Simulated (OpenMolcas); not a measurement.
# BHCl2 (SMILES ClBCl) at 6 levels

Wanted: a comparison of 6 runs (HF/def2-SVP, B3LYP/6-31G*, PBE0/def2-SVP, TPSS/cc-pVDZ, MP2/6-311+G**, SOS-MP2/cc-pVDZ) of BHCl2. 

The calculation is run with OpenMolcas 26.06.

8 further runs of the same task are left out: 2 that didn't finish, 6 set aside as unsound or not needed.

### 1 The system as given

The species is BHCl2 (4 atoms), meant as a singlet with charge 0. As SMILES, `ClBCl`. The coordinates come from a GFN2-xTB relaxation.

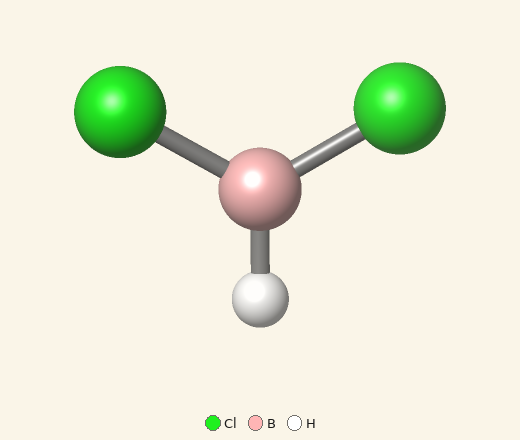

Viewed from a chosen angle; chlorine green, boron pink, hydrogen white.

### 2 Energy and gradient at HF/def2-SVP (run 1)

mol.inp

```
* BCl2H Hartree-Fock

&gateway
 baslib
 $CurrDir
 coord
 4
 angstrom
 Cl      -1.497150      -0.669100      -0.016060
 B        0.010160       0.117640      -0.055190
 Cl       1.368780      -0.598620       0.674810
 H        0.118210       1.150080      -0.603560
 basis
 def2-SVP
 group
 NoSym

&seward

&scf
 thresholds
 1e-10 1e-07 1e-07 1e-05
 prorbitals
 1 1

&alaska
```

The basis set def2-SVP is read from a file made from the Basis Set Exchange's data (not shown).

On the command line:

```sh
$ export MOLCAS_MEM=1860
$ pymolcas mol.inp > mol.log
```

The program printed:

```text
--- Start Module: gateway ---
[...]
--- Stop Module: gateway /rc=_RC_ALL_IS_WELL_ ---
[...]
      Basis functions           55
[...]
--- Start Module: scf ---
[...]
       Convergence after  12 Iterations
[...]
::    Total SCF energy                               -944.0325405556
[...]
      Total spin, S                                     0.0000000000
[...]
      Total electronic charge=   40.000000
      Total            charge=   -0.000000
[...]
      Dipole Moment (debye):
      Origin of the operator (angstrom)=   -0.0520   -0.5110    0.2662
                   X=  4.8747E-02               Y=  5.2715E-01               Z= -2.5633E-01           Total=  5.8819E-01
      Quadrupole Moment (debye*angstrom):
[...]
--- Stop Module: scf /rc=_RC_ALL_IS_WELL_ ---
--- Start Module: alaska ---
[...]
 *              Molecular gradients               *
 **************************************************
  Irreducible representation: a
 ------------------------------------------------------------------------------------------
                              X                       Y                       Z
 ------------------------------------------------------------------------------------------
  CL1               2.78212567376102E-02    1.21172504083544E-02    3.62620860627771E-05
  B2               -1.93182282809201E-03   -1.57805346766864E-02    9.67011019497610E-03
  CL3              -2.54173089870520E-02    1.09538045158049E-02   -1.28770546629715E-02
  H4               -4.72124922448358E-04   -7.29052024747601E-03    3.17068238192686E-03
 ------------------------------------------------------------------------------------------
--- Stop Module: alaska /rc=_RC_ALL_IS_WELL_ ---
[...]
```

It took 2.9 s on 1 thread of Arm Neoverse V1, shared host; peak memory 0.39 GiB.

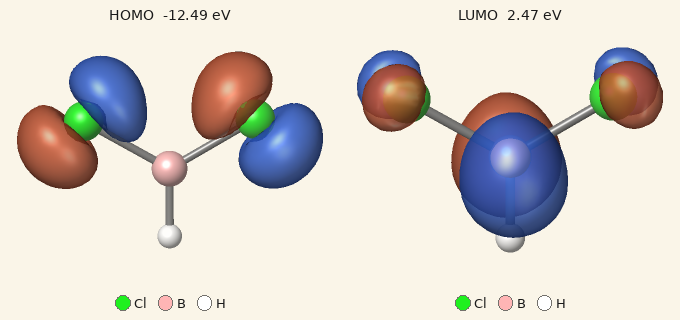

Frontier orbitals of this run, surfaces at ±0.2 Å^-3/2.

### 3 Energy and gradient at B3LYP/6-31G(d) (Cartesian functions) (run 2)

test.inp

```
>>> EXPORT MOLCAS_PRINT=2

&GATEWAY
  BasLib = $CurrDir
  Coord
  4
  angstrom
  Cl      -1.497150      -0.669100      -0.016060
  B        0.010160       0.117640      -0.055190
  Cl       1.368780      -0.598620       0.674810
  H        0.118210       1.150080      -0.603560
  Basis = 6-31Gs
  Group = NoSym

&SEWARD
  GridInput
  Grid=UltraFine
  End of Grid

&SCF
  KSDFT = B3LYP
  Thresholds = 1e-10 1e-07 1e-07 1e-05
  PrOrbitals = 1 1

&ALASKA
```

The basis set 6-31G* is read from a file made from the Basis Set Exchange's data (not shown).

On the command line:

```sh
$ export MOLCAS_MEM=1860
$ pymolcas test.inp > test.log
```

The program printed:

```text
--- Start Module: gateway ---
[...]
--- Stop Module: gateway /rc=_RC_ALL_IS_WELL_ ---
[...]
      Basis functions           55
[...]
--- Start Module: scf ---
[...]
       Convergence after  12 Iterations
[...]
::    Total KS-DFT energy                            -945.9174238268
[...]
      Total spin, S                                     0.0000000000
[...]
      Total electronic charge=   40.000000
      Total            charge=   -0.000000
[...]
      Dipole Moment (debye):
      Origin of the operator (angstrom)=   -0.0520   -0.5110    0.2662
                   X=  3.8625E-02               Y=  4.1097E-01               Z= -2.0198E-01           Total=  4.5955E-01
      Quadrupole Moment (debye*angstrom):
[...]
--- Stop Module: scf /rc=_RC_ALL_IS_WELL_ ---
[...]
--- Start Module: alaska ---
[...]
 *              Molecular gradients               *
 **************************************************
  Irreducible representation: a
 ------------------------------------------------------------------------------------------
                              X                       Y                       Z
 ------------------------------------------------------------------------------------------
  CL1               2.71259265757280E-02    1.11542847391224E-02    4.51753725395854E-04
  B2               -1.79957523052610E-03   -1.50410143124118E-02    9.07073549135839E-03
  CL3              -2.49397431452607E-02    1.00083517807290E-02   -1.21726361648582E-02
  H4               -3.86608199949401E-04   -6.12162220743517E-03    2.65014694809618E-03
 ------------------------------------------------------------------------------------------
--- Stop Module: alaska /rc=_RC_ALL_IS_WELL_ ---
[...]
```

It took 11 s on 1 thread of Arm Neoverse V1, shared host; peak memory 0.39 GiB.

Runs 3 to 5 aren't shown in full; the table further down has their settings and results.

### 4 A single-point energy at SOS-MP2/cc-pVDZ (RICD fitting) (run 6)

test.input

```
* BCl2H SOS-MP2
>>> EXPORT MOLCAS_PRINT=2
&GATEWAY
Coord
4
angstrom
Cl      -1.497150      -0.669100      -0.016060
B        0.010160       0.117640      -0.055190
Cl       1.368780      -0.598620       0.674810
H        0.118210       1.150080      -0.603560
Basis=cc-pVDZ
Group=NoSym
RICD
&SEWARD
&SCF
PrOrbitals=1 1
&MBPT2
SOSMP2
Frozen=11
```

On the command line:

```sh
$ export MOLCAS_MEM=1860
$ pymolcas test.input > test.log
```

The program printed:

```text
--- Start Module: gateway ---
[...]
--- Stop Module: gateway /rc=_RC_ALL_IS_WELL_ ---
[...]
      Basis functions           55
[...]
--- Start Module: scf ---
[...]
       Convergence after  10 Iterations
[...]
::    Total SCF energy                               -944.3503591438
[...]
      Total spin, S                                     0.0000000000
[...]
      Total electronic charge=   40.000000
      Total            charge=   -0.000000
[...]
      Dipole Moment (debye):
      Origin of the operator (angstrom)=   -0.0520   -0.5110    0.2662
                   X=  5.7558E-02               Y=  6.1100E-01               Z= -3.0132E-01           Total=  6.8369E-01
      Quadrupole Moment (debye*angstrom):
[...]
--- Stop Module: scf /rc=_RC_ALL_IS_WELL_ ---
--- Start Module: mbpt2 ---
[...]
WARNING!
Default frozen orbitals as non valence orbitals is overwritten by user input.
Default values:  11
[...]
::    Total MBPT2 energy                             -944.6853377104
[...]
--- Stop Module: mbpt2 /rc=_RC_ALL_IS_WELL_ ---
[...]
```

Run time: 2.1 s. Hardware: 1 thread of Arm Neoverse V1, shared host.

### 5 The series

| run | level | Cartesian functions | integration grid | energy (Eh) | dipole moment (D) of the reference | HOMO energy (eV) | LUMO energy (eV) | wall time |
| --- | --- | --- | --- | --- | --- | --- | --- | --- |
| 1 | HF/def2-SVP | no | – | -944.032541 | 0.59 | -12.49 | 2.47 | 2.9 s |
| 2 | B3LYP/6-31G* (Cartesian functions) | yes | UltraFine | -945.917424 | 0.46 | -8.91 | -1.62 | 11 s |
| 3 | PBE0/def2-SVP | no | UltraFine | -945.276019 | 0.28 | -9.09 | -1.32 | 9.9 s |
| 4 | TPSS/cc-pVDZ | no | UltraFine | -945.976957 | 0.30 | -7.85 | -2.21 | 16 s |
| 5 | MP2/6-311+G** | no | – | -944.729303 | 0.76 | -12.65 | 1.43 | 6.3 s |
| 6 | SOS-MP2/cc-pVDZ (RICD fitting) | no | – | -944.685338 | 0.68 | -12.56 | 2.32 | 2.1 s |

### 6 Results

| quantity | value |
| --- | --- |
| run 6: total energy | -944.68534 Eh |
| run 6: dipole moment (mean-field density) | 0.68 D |
| run 6: HOMO energy (Hartree–Fock orbitals) | -12.56 eV |
| run 6: LUMO energy (Hartree–Fock orbitals) | 2.32 eV |
| run 6: HOMO–LUMO gap (Hartree–Fock orbitals) | 14.88 eV |
| run 6: correlation energy (11 core orbitals frozen) | -335.0 mEh |

In words: Over runs 1, 2, 3, 4 the dipole moment (its size) runs from 0.28 D (PBE0/def2-SVP) to 0.59 D (HF/def2-SVP). Over runs 1, 2, 3, 4 the HOMO–LUMO gap runs from 5.64 eV (TPSS/cc-pVDZ) to 14.96 eV (HF/def2-SVP). The two ends differ in method and basis. Totals of different functionals can't be ranked against each other. All runs together took 48 s, the longest 16 s.
